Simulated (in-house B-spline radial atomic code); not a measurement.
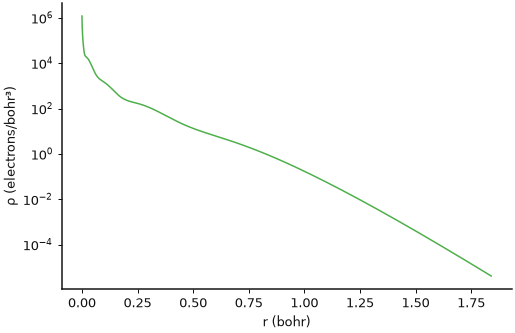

System: the Am²⁹⁺ ion, configuration 2s2 2p6 3s2 3p6 3d10 4s2 4p6 4d10 4f14 5s2 5p6. Method: Dirac-Hartree-Fock, average of configuration, Fermi nucleus, basis-set limit; computed with an in-house B-spline radial code.

The plot shows the electron density ρ(r) on a logarithmic scale.

What does the plot show?

The density falls from 1.2×10⁶ electrons/bohr³ at the inner end (r = 0.00021 bohr) to 0.001 at r = 1.43 bohr, a common measure of the size of an atom or ion. The steps in the slope mark the shells; the radial density has its minima at 0.069 and 0.20 bohr.

Cost: the run behind this needed 0.38 s on one thread (processor not recorded).
